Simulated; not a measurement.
# The Cl-SnSn-Cl chair monolayer between two gates

Aim: charge, voltage and capacitance of the Cl-SnSn-Cl chair monolayer in a field-effect set-up.

Calculated with an electronic-structure code; plane-wave DFT, r2SCAN-D4, built-in PAW, in the first sound run; inputs show where later runs differ.

### 1. Set-up

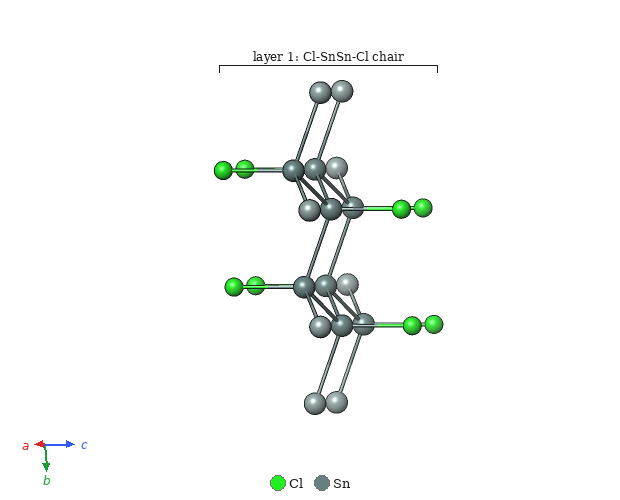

Start, viewed from the side, with the c axis across the page; chlorine green, tin teal. 2×2×1 cells are drawn. Some periodic images of atoms are drawn too.

The cell holds 4 atoms: 2 Cl and 2 Sn. Its edges and angles: a = 4.587 Å, b = 4.587 Å, c = 42.447 Å, α = 90.0°, β = 90.0°, γ = 120.0°. Vacuum lies along c.

### 2. Relaxing the slab

The starting cell is a guess, so the in-plane lattice and the atoms are relaxed first, with the slab cut off from its images along the normal.

input.yaml

```yaml
crystal:
  lattice:
    - [4.587, 0.0, 0.0]
    - [-2.2935, 3.9724585272, 0.0]
    - [0.0, 0.0, 42.4466666658]
  atoms:
    - { symbol: Cl, position: [0.6666666667, 0.3333333333, 0.4323072091] }
    - { symbol: Sn, position: [0.6666666667, 0.3333333333, 0.4890843411] }
    - { symbol: Sn, position: [0.3333333333, 0.6666666667, 0.5109156589] }
    - { symbol: Cl, position: [0.3333333333, 0.6666666667, 0.5676927909] }
  periodic: [true, true, false]
kpoints:
  mp_grid: { grid: [12, 12, 1] }
hamiltonian:
  xc: r2scan
  dispersion: d4
scf:
  occupations: { method: fermi_dirac, width: 0.05 }
  convergence: { dr2_threshold: 1.0e-09 }
relax:
  f_tol: 0.004
  max_steps: 90
  cell: {}
output:
  write_potential: true
  write_density: true
  volumetric_format: npy
```

Run with:

```sh
dft run input.yaml --threads 4 --pin off --max-ram 12288MiB --backend cpu --events-out ev --progress --plain --runs-dir out
```

Numbers of over 12 decimals in the logs are rounded to 6 here.

The program printed:

```text
Warning: relax.cell: scf.convergence.dr2_threshold = 1e-9 eV is looser than the 1.61317960664e-10 eV advised for a relaxation that steers and ends on the stress (1e-10 eV for each atom of the cell: 4, times the square of relax.cell.stress_2d_tol = 0.05 N/m over 15.7 Å (the atoms' height at the walk's start and 5 Å past either face), 3.175e-2 GPa, over a crystal's default 0.05). What an SCF threshold leaves in a stress goes as its square root, and in the free energy as the threshold itself, and one threshold admits the most on a small cell: [figures from the program's tests cut] Set scf.convergence.dr2_threshold to 1.61317960664e-10 eV or tighter. [rest of the remark cut]
Engine: dft, x86_64-unknown-linux-gnu
Pseudopotentials: kind: paw
Pseudopotential: Cl, paw, valence charge 7, recommended cutoff 500 eV (meta_gga), Cl.paw
Pseudopotential: Sn, paw, valence charge 14, recommended cutoff 500 eV (meta_gga), Sn.paw
Functional definition: r2SCAN
  parameter k0 = 0.174
  parameter k1 = 0.065
  parameter a1 = 4.9479
  exchange = r2scan_x(k0 = k0, k1 = k1, a1 = a1)
  correlation = r2scan_c
Crystal: 4 atoms, lattice volume = 773.449 Å³
Basis set: ecut = 500 eV, 19745 PW (Γ), exchange–correlation on 144×144×1280 points (64 copies of the dense FFT grid, shifted against one another)
Bands: 26, of which v1, the nominal top of the filled ones, is band 21 counted from 1 (20 counted from 0)
Symmetry: 12 space group operations
Space group: P-3m1 (ITA 164), of the structure as read, at distance tolerance 9.2e-5 Å
k-points: 19 of 144
Non-local potential: Cl, projectors of the file, l = 0: 2, l = 1: 2, l = 2: 2
Non-local potential: Sn, projectors of the file, l = 0: 2, l = 1: 2, l = 2: 2, l = 3: 2
PAW form: soft (Blöchl's): semilocal exchange-correlation on the pseudo side does not see the compensation charge
PAW frozen core: Cl, regenerated for the run's functional (the file was generated under x = pbe(κ = 0.804, μ = 0.219515), c = pbe(β = 0.066725))
PAW frozen core: Sn, regenerated for the run's functional (the file was generated under x = pbe(κ = 0.804, μ = 0.219515), c = pbe(β = 0.066725))
PAW one-centre angular grid: Cl, 302 points (default); XC on 160 Gauss nodes
PAW one-centre angular grid: Sn, 590 points (default); XC on 249 of its mesh's 2787 points in the sphere
Initial density: superposition of atomic densities (neutral atoms: chi_scale 0, normalization atom), corrected by the library's trained network
Initial wavefunctions: pseudopotential atomic-orbital guess
Functional: x = r2scan, c = r2scan; τ floored in thin density (d = 2e-4 eV/Å³)
SCF iter   1: F=—  HF=-14246.978708 eV  |F-HF|=—  |Δ(HF+E_count)|=         —  Δρ=2.63e-3  dr2=1.20e-1  dr2_τ=2.40e-2  ethr=1.77e-3  ⟨swp⟩=16.7  Hψ=4143  notcnv=0
preconditioner: auto → Resta (q_TF=auto, 1.679 Å⁻¹)  ε∞=1.6  [insulator: Δε(μ)=0.499 eV  Ē_g=7.596 eV  σ=0.050 eV  W_gap=0.98  n_scr=64 (ndim 8)  ℏωp=5.7 eV  f_vac=0.791  D(μ)=0.01/eV (n_scr^D=0)  ε∞_Penn≈1.6  vacuum switching on, ρ_ref=4.2e-3 e/Å³]
SCF iter   2: F=—  HF=-14246.983460 eV  |F-HF|=—  |Δ(HF+E_count)|=   4.75e-3  Δρ=1.37e-3  dr2=2.31e-2  dr2_τ=2.65e-3  ethr=2.87e-4  ⟨swp⟩=4.7  Hψ=1145  notcnv=0  defer=10
SCF iter   3: F=—  HF=-14246.980509 eV  |F-HF|=—  |Δ(HF+E_count)|=   2.95e-3  Δρ=6.76e-4  dr2=2.43e-3  dr2_τ=5.83e-5  ethr=5.50e-5  ⟨swp⟩=2.7  Hψ=764  notcnv=0  defer=10
SCF iter   4: F=—  HF=-14246.982002 eV  |F-HF|=—  |Δ(HF+E_count)|=   1.49e-3  Δρ=1.37e-4  dr2=1.61e-4  dr2_τ=8.92e-6  ethr=5.78e-6  ⟨swp⟩=3.4  Hψ=1093  notcnv=0  defer=10
SCF iter   5: F=—  HF=-14246.982027 eV  |F-HF|=—  |Δ(HF+E_count)|=   2.46e-5  Δρ=2.84e-5  dr2=1.58e-5  dr2_τ=2.70e-7  ethr=3.85e-7  ⟨swp⟩=2.0  Hψ=867  notcnv=0  defer=10
SCF iter   6: F=—  HF=-14246.982043 eV  |F-HF|=—  |Δ(HF+E_count)|=   1.61e-5  Δρ=1.15e-5  dr2=1.55e-6  dr2_τ=1.18e-7  ethr=3.77e-8  ⟨swp⟩=3.5  Hψ=1091  notcnv=0  defer=10
SCF iter   7: F=—  HF=-14246.982016 eV  |F-HF|=—  |Δ(HF+E_count)|=   2.71e-5  Δρ=3.81e-6  dr2=2.65e-7  dr2_τ=9.96e-9  ethr=3.69e-9  ⟨swp⟩=3.6  Hψ=1017  notcnv=0  defer=10
SCF iter   8: F=—  HF=-14246.982016 eV  |F-HF|=—  |Δ(HF+E_count)|=   3.21e-8  Δρ=9.34e-7  dr2=1.20e-8  dr2_τ=2.45e-10  ethr=6.31e-10  ⟨swp⟩=2.9  Hψ=955  notcnv=0  defer=10
SCF iter   9: F=-14246.982016 eV  HF=-14246.982016 eV  |F-HF|=3.64e-12  |Δ(HF+E_count)|=   7.11e-9  Δρ=1.51e-7  dr2=1.43e-10  dr2_τ=6.51e-12  ethr=2.38e-12  ⟨swp⟩=10.4  Hψ=4435  notcnv=0
SCF 1 converged in 9 iterations: F = -14246.982016 eV  dr2 = 1.43e-10
  greatest PAW one-centre occupation: 0.991 electrons in one spin orbital (limit 2), on the Sn atom at site 2 (counted from 0), in its partial waves of l = 2
relax step   1: F+E_penalty+E_count = -14246.98201595 eV  Δ(F+E_penalty+E_count) = +0.000e0 eV  max|allowed force component| = 9.163e-1 eV/Å  Δτ_max = 0.0000 Å  P = +1.397 N/m  Ω = 773.449 Å³  fix = [c, alpha, beta]  reactions: c +0.000 N/m  (9 SCF iters, accepted)
Crystal: 4 atoms, lattice volume = 788.700 Å³
Basis set: ecut = 500 eV, 20213 PW (Γ), exchange–correlation on 144×144×1280 points (64 copies of the dense FFT grid, shifted against one another)
Initial density: handed on by an earlier stage of this run
Initial wavefunctions: those handed on with the density
iter 1 solved again at ethr=3.75e-4 eV; its pass at ethr=3.10e-3 eV (dr2=1.58e-1 eV) is discarded
SCF iter   1: F=—  HF=-14246.587337 eV  |F-HF|=—  |Δ(HF+E_count)|=         —  Δρ=4.63e-3  dr2=1.61e-1  dr2_τ=1.11e0  ethr=3.75e-4  ⟨swp⟩=2.1  Hψ=4036  notcnv=0
preconditioner: auto → Resta (q_TF=auto, 1.673 Å⁻¹)  ε∞=1.5  [insulator: Δε(μ)=0.214 eV  Ē_g=8.032 eV  σ=0.050 eV  W_gap=0.77  n_scr=64 (ndim 8)  ℏωp=5.6 eV  f_vac=0.806  D(μ)=0.08/eV (n_scr^D=0)  ε∞_Penn≈1.5  vacuum switching on, ρ_ref=4.7e-3 e/Å³]
SCF iter   2: F=—  HF=-14247.091275 eV  |F-HF|=—  |Δ(HF+E_count)|=   5.04e-1  Δρ=2.19e-3  dr2=2.12e-2  dr2_τ=2.29e-3  ethr=3.75e-4  ⟨swp⟩=3.4  Hψ=1015  notcnv=0
SCF iter   3: F=—  HF=-14247.094898 eV  |F-HF|=—  |Δ(HF+E_count)|=   3.62e-3  Δρ=1.20e-3  dr2=5.54e-3  dr2_τ=1.90e-4  ethr=5.06e-5  ⟨swp⟩=2.3  Hψ=848  notcnv=0  defer=3
SCF iter   4: F=—  HF=-14247.097607 eV  |F-HF|=—  |Δ(HF+E_count)|=   2.71e-3  Δρ=4.79e-4  dr2=2.27e-3  dr2_τ=1.62e-4  ethr=1.32e-5  ⟨swp⟩=3.0  Hψ=964  notcnv=0  defer=4
SCF iter   5: F=—  HF=-14247.097286 eV  |F-HF|=—  |Δ(HF+E_count)|=   3.21e-4  Δρ=1.23e-4  dr2=8.92e-5  dr2_τ=3.20e-6  ethr=5.40e-6  ⟨swp⟩=2.5  Hψ=673  notcnv=0  defer=4
SCF iter   6: F=—  HF=-14247.097301 eV  |F-HF|=—  |Δ(HF+E_count)|=   1.55e-5  Δρ=3.48e-5  dr2=9.50e-6  dr2_τ=1.02e-6  ethr=2.12e-7  ⟨swp⟩=2.9  Hψ=1009  notcnv=0  defer=5
[...]
SCF iter   5: F=—  HF=-14247.145670 eV  |F-HF|=—  |Δ(HF+E_count)|=   4.84e-6  Δρ=1.26e-5  dr2=1.68e-6  dr2_τ=1.56e-7  ethr=3.65e-8  ⟨swp⟩=2.9  Hψ=1094  notcnv=0  defer=1
SCF iter   6: F=—  HF=-14247.145648 eV  |F-HF|=—  |Δ(HF+E_count)|=   2.25e-5  Δρ=4.92e-6  dr2=1.93e-7  dr2_τ=6.71e-9  ethr=3.99e-9  ⟨swp⟩=3.2  Hψ=1019  notcnv=0  defer=1
SCF iter   7: F=—  HF=-14247.145648 eV  |F-HF|=—  |Δ(HF+E_count)|=   8.09e-8  Δρ=8.79e-7  dr2=5.07e-9  dr2_τ=2.83e-10  ethr=4.61e-10  ⟨swp⟩=2.7  Hψ=966  notcnv=0  defer=1
SCF iter   8: F=-14247.145648 eV  HF=-14247.145648 eV  |F-HF|=2.55e-11  |Δ(HF+E_count)|=   3.88e-9  Δρ=1.72e-7  dr2=2.64e-10  dr2_τ=1.10e-11  ethr=2.38e-12  ⟨swp⟩=13.1  Hψ=4438  notcnv=0
SCF 3 converged in 8 iterations: F = -14247.145648 eV  dr2 = 2.64e-10
relax step   3: F+E_penalty+E_count = -14247.14564771 eV  Δ(F+E_penalty+E_count) = -4.837e-2 eV  max|allowed force component| = 4.392e-2 eV/Å  Δτ_max = 0.0373 Å  P = +0.978 N/m  Ω = 805.891 Å³  energy of the carried Pulay correction = -2.261e-4 eV  fix = [c, alpha, beta]  reactions: c +0.000 N/m  (8 SCF iters, accepted)
[...]
relax step   4: F+E_penalty+E_count = -14247.16962218 eV  Δ(F+E_penalty+E_count) = -2.397e-2 eV  max|allowed force component| = 8.293e-2 eV/Å  Δτ_max = 0.0062 Å  P = +0.298 N/m  Ω = 831.967 Å³  energy of the carried Pulay correction = -4.012e-4 eV  fix = [c, alpha, beta]  reactions: c +0.000 N/m  (8 SCF iters, accepted)
[...]
relax step   5: F+E_penalty+E_count = -14247.17500163 eV  Δ(F+E_penalty+E_count) = -5.379e-3 eV  max|allowed force component| = 4.819e-3 eV/Å  Δτ_max = 0.0217 Å  P = +0.035 N/m  Ω = 848.743 Å³  energy of the carried Pulay correction = -5.108e-4 eV  fix = [c, alpha, beta]  reactions: c +0.000 N/m  (8 SCF iters, accepted)
[...]
relax step   6: F+E_penalty+E_count = -14247.17503738 eV  Δ(F+E_penalty+E_count) = -3.576e-5 eV  max|allowed force component| = 7.304e-4 eV/Å  Δτ_max = 0.0008 Å  P = +0.000 N/m  Ω = 850.474 Å³  energy of the carried Pulay correction = -5.220e-4 eV  fix = [c, alpha, beta]  reactions: c +0.000 N/m  (6 SCF iters, accepted)
Initial wavefunctions: pseudopotential atomic-orbital guess (no wavefunctions were taken with the density)
iter 1 solved again at ethr=8.51e-7 eV; its pass at ethr=3.10e-3 eV (dr2=3.57e-4 eV) is discarded
SCF iter   1: F=—  HF=-14247.174131 eV  |F-HF|=—  |Δ(HF+E_count)|=         —  Δρ=3.21e-5  dr2=1.00e-6  dr2_τ=3.45e-6  ethr=8.51e-7  ⟨swp⟩=5.4  Hψ=5823  notcnv=0
eigensolver tolerance schedule: the retry pair's looser diagonalisation over-reported the residual by 355.75 of it (diagonalisation noise at 0.11 of the residual, at the tolerance the schedule requests for it); recorded, not acted on — ethr = c·dr2/N_el stays at c = 1.0e-1
preconditioner: auto → LDOS  [insulator: Δε(μ)=0.830 eV  Ē_g=7.747 eV  σ=0.050 eV  W_gap=0.71  n_scr=76 (ndim 8)  ℏωp=5.4 eV  f_vac=0.808  D(μ)=0.22/eV (n_scr^D=2)  ε∞_Penn≈1.5  β→1.0]
SCF iter   2: F=—  HF=-14247.175850 eV  |F-HF|=—  |Δ(HF+E_count)|=   1.72e-3  Δρ=7.02e-6  dr2=8.07e-7  dr2_τ=3.22e-8  ethr=2.38e-9  ⟨swp⟩=4.2  Hψ=1517  notcnv=0
SCF iter   3: F=—  HF=-14247.175846 eV  |F-HF|=—  |Δ(HF+E_count)|=   3.62e-6  Δρ=2.84e-6  dr2=4.66e-8  dr2_τ=1.34e-8  ethr=1.92e-9  ⟨swp⟩=2.8  Hψ=917  notcnv=0
SCF iter   4: F=—  HF=-14247.175850 eV  |F-HF|=—  |Δ(HF+E_count)|=   3.88e-6  Δρ=9.10e-7  dr2=8.82e-9  dr2_τ=1.01e-9  ethr=1.11e-10  ⟨swp⟩=3.9  Hψ=1122  notcnv=0
SCF iter   5: F=—  HF=-14247.175850 eV  |F-HF|=—  |Δ(HF+E_count)|=   5.87e-8  Δρ=2.93e-7  dr2=2.07e-9  dr2_τ=1.55e-10  ethr=2.10e-11  ⟨swp⟩=3.5  Hψ=1061  notcnv=0
SCF iter   6: F=-14247.175850 eV  HF=-14247.175850 eV  |F-HF|=1.08e-9  |Δ(HF+E_count)|=   4.22e-9  Δρ=1.09e-7  dr2=1.94e-10  dr2_τ=6.97e-12  ethr=2.38e-12  ⟨swp⟩=16.9  Hψ=4120  notcnv=0
SCF 7 converged in 6 iterations: F = -14247.175850 eV  dr2 = 1.94e-10
relax step   7: F+E_penalty+E_count = -14247.17585029 eV  Δ(F+E_penalty+E_count) = -8.129e-4 eV  max|allowed force component| = 5.189e-4 eV/Å  Δτ_max = 0.0000 Å  P = +0.006 N/m  Ω = 850.474 Å³  fix = [c, alpha, beta]  reactions: c +0.000 N/m  stress off target by 5.53e-3 N/m on what of the cell is left free  SCF on the basis re-selected at this cell (its energy is not comparable with the rows above)  (6 SCF iters)
basis re-selected at this cell: Δ(F+E_penalty+E_count) = -8.129e-4 eV, ΔP = +0.005 N/m vs the last step (what re-selecting the basis moved, of the pressure what is left beyond the Pulay correction that the steps carried, after the strain that the cell walked since its last selection, with what the two solves' SCF thresholds leave and, on support functions, any second-order correction that the steps lacked; it is no m [...]
WARN: The output density's exchange-correlation potential varies sharply where the density is thin. Do not read a vacuum level from v_tot or v_xc, or from such a field of the output density. On a cell that repeats whose density bears no net charge and no dipole along the vacuum's axis use v_es (v_loc + v_h of the components); under efield.dipole_correction with no amplitude use v_es + v_field, which holds any externa [...]
SCF converged after 6 iterations
Free energy (F): -14247.175850 eV
Harris-Foulkes:  -14247.175850 eV  (|F-HF|=1.08e-9)
Internal energy: -14247.173873 eV  (E = F + TS)
E sigma→0 (E₀):  -14247.174862 eV
Entropy (-TS):   -0.001977 eV (-0.494 meV/atom)
Fermi energy:    -6.538668 eV
--- Per-component energies (eV) ---
  E_band       = -841.539924
  E_kinetic    = 692.519123
  E_local      = -72816.256309  (includes V_loc(G=0)·N_el)
  E_nonlocal   = -7.827297
  E_hartree    = 36230.527982
  E_xc         = -954.270844
  E_vxc        = -475.223626  (∫ρ·V_xc dr)
  E_paw        = -9655.304149  (= ΣΔE_a)
  E_vpaw       = -724.247990  (= ΣTr[D̂ρ^β])
  E_aug_tail   = 0.000072  (compensation charges beyond the density's cutoff)
  E_vtau       = 28.441528  (kinetic-family band-sum trace: ∫τ·v_τ [+ j·A + Jᵃ·Aᵃ] dr)
  E_ewald      = 32262.445969
  E_disp       = -0.206246  (pairwise vdW)
  E_core_change = 1.197826  (= ΣΔE_core)
  E_smearing   = -0.001977  (= −TS)
  E_closure    = 0.000000  (closes the sum)
  Σ components = -14247.175850   (vs F -14247.175850, Δ=0.00e0)
--- Forces (eV/Å), atoms counted from 1 ---
  atom   1  Cl    -0.00000000     0.00000000     0.00044195
  atom   2  Sn     0.00000000     0.00000000     0.00051895
  atom   3  Sn     0.00000000    -0.00000000    -0.00051895
  atom   4  Cl    -0.00000000    -0.00000000    -0.00044195
  max |Σ_I F_I| component: 3.59e-17 eV/Å
--- 2D stress c σ (N/m, compression-positive) ---
        0.005531      -0.000000      -0.000000
       -0.000000       0.005531      -0.000000
       -0.000000      -0.000000       0.000000
  P = ½ c Tr σ = 0.0055 N/m
--- Band table (eV; the first three rows and the last of 19) ---
  k-point 0: bands = [... 17 lower, -8.9336, -8.9336, -6.7084, -6.5826, -6.5826, -4.3735, -3.0680, -3.0680, ... 1 higher]
  k-point 1: bands = [... 17 lower, -8.9461, -8.9363, -7.4890, -6.6755, -5.7530, -4.3210, -3.0873, -2.8541, ... 1 higher]
  k-point 2: bands = [... 17 lower, -8.9791, -8.9447, -8.1103, -6.8888, -5.1025, -4.1785, -2.8847, -2.2881, ... 1 higher]
  k-point 18: bands = [... 17 lower, -9.1577, -8.8945, -8.8945, -8.0919, -2.7161, -2.7161, -1.7871, -1.7871, ... 1 higher]
  the weakly bound empty levels are not read free of the cell's end (no_gap_told)
--- Relaxed structure (6 steps of the walk, 6 accepted, 1 SCFs on fresh bases) ---
  F+E_penalty+E_count = -14247.17585029 eV   max|allowed force component| = 5.189e-4 eV/Å   (the final SCF, on the basis selected at the relaxed cell)
  cell:  # Å, volume = 850.4737 Å³
    - [4.809981, 0.0, 0]
    - [-2.404990, 4.165565, 0]
    - [0, 0, 42.4466666658]
  atoms:
    - { symbol: Cl, position: [0.666667, 0.333333, 0.436515] }
    - { symbol: Sn, position: [0.666667, 0.333333, 0.491937] }
    - { symbol: Sn, position: [0.333333, 0.666667, 0.508063] }
    - { symbol: Cl, position: [0.333333, 0.666667, 0.563485] }
```

The job ended after 2 min (4 threads of Intel Xeon Platinum 8375C at 2.90GHz (Ice Lake), shared host; peak memory 3 GiB; 7.4 min of CPU time).

The steps of the relaxation:

| step | energy less that of the first step (eV) | largest force component (eV/Å) | volume (Å³) |
| --- | --- | --- | --- |
| 1 | 0.0000 | 0.9163 | 773.45 |
| 2 | -0.1153 | 0.2626 | 788.70 |
| 3 | -0.1636 | 0.0439 | 805.89 |
| 4 | -0.1876 | 0.0829 | 831.97 |
| 5 | -0.1930 | 0.0048 | 848.74 |
| 6 | -0.1930 | 0.0007 | 850.47 |
| 7* | -0.1938 | 0.0005 | 850.47 |

Relaxation steps marked * repeat the geometry before them on a plane-wave basis chosen anew for their cell, so energy and pressure can jump there.

Forces are held to the 12 operations that the run works with; a distortion that breaks them can't arise in this run.

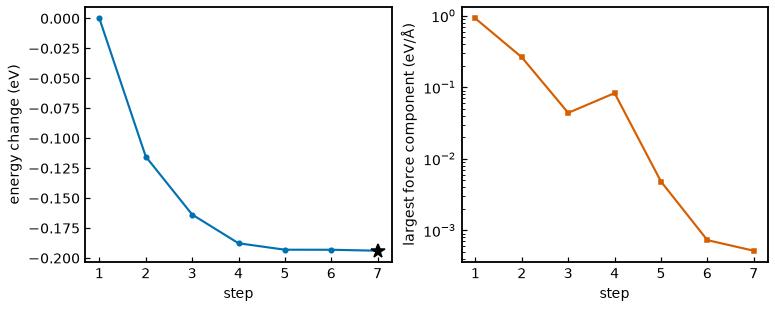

Energy and largest force along the relaxation. Stars mark steps on a basis chosen anew.

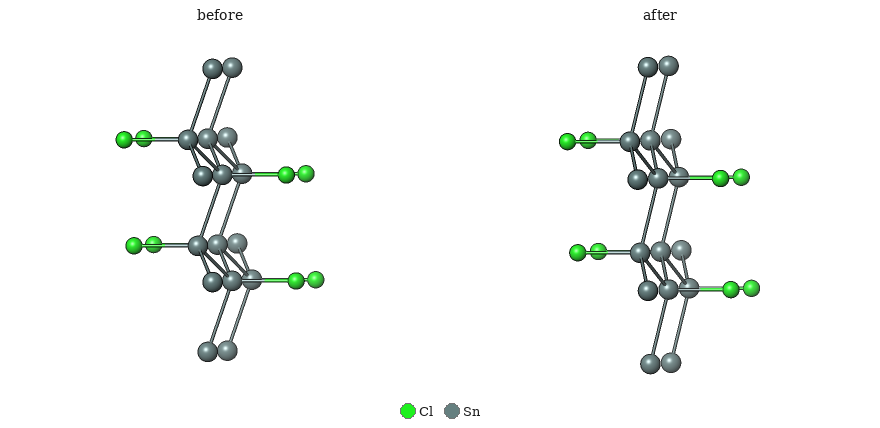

The structure before and after the relaxation, drawn at the same scale.

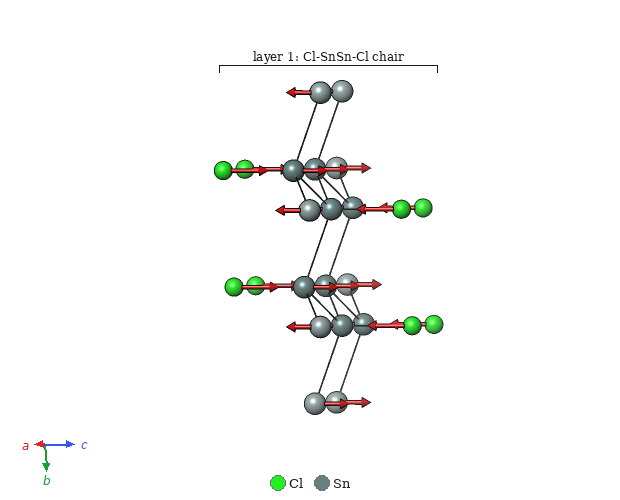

Displacements in the relaxation, exaggerated, measured against the changing cell; the longest in the cell stands for 0.18 Å. 2×2×1 cells are drawn. Some periodic images of atoms are drawn too.

| cell as run | before | after | change |
| --- | --- | --- | --- |
| a (Å) | 4.587 | 4.810 | +4.9 % |
| b (Å) | 4.587 | 4.810 | +4.9 % |

The atoms that moved most (Å, along periodic axes as changes of fractional coordinates times the final cell, across vacuum about the mean position):

| atom | dx | dy | dz | length |
| --- | --- | --- | --- | --- |
| Cl1 | 0.000 | 0.000 | 0.179 | 0.179 |
| Cl4 | 0.000 | 0.000 | -0.179 | 0.179 |
| Sn3 | 0.000 | 0.000 | -0.121 | 0.121 |
| Sn2 | 0.000 | 0.000 | 0.121 | 0.121 |

Final coordinates:

```cif
data_structure
_symmetry_space_group_name_H-M 'P 1'
_symmetry_Int_Tables_number 1
_cell_length_a 4.8100
_cell_length_b 4.8100
_cell_length_c 42.4467
_cell_angle_alpha 90.000
_cell_angle_beta 90.000
_cell_angle_gamma 120.000
_cell_volume 850.47
loop_
_atom_site_label
_atom_site_type_symbol
_atom_site_fract_x
_atom_site_fract_y
_atom_site_fract_z
_atom_site_occupancy
Cl1 Cl 0.66667 0.33333 0.43652 1
Sn2 Sn 0.66667 0.33333 0.49194 1
Sn3 Sn 0.33333 0.66667 0.50806 1
Cl4 Cl 0.33333 0.66667 0.56348 1
```

This step gave:

```yaml
energy_at_zero_smearing: -14247.1749 eV
```

The lattice constant a goes from 4.587 to 4.810 Å.

[end of part 1 of 5]

[Logs are printed without paths, hosts, clocks, repeated set-up lines and the standing remarks that a program may print on its own settings, such as how far it seeks lower states.]

[Hosts, paths, dates, database ids (printed as entryN), source tags and the programs' standing remarks are cut or masked in the printed files.]

[Maps of the electrostatic potential energy from the program leave out the sawtooth potential of an applied field or a dipole correction, so their vacuum need not be flat; planar profiles and work functions include it.]
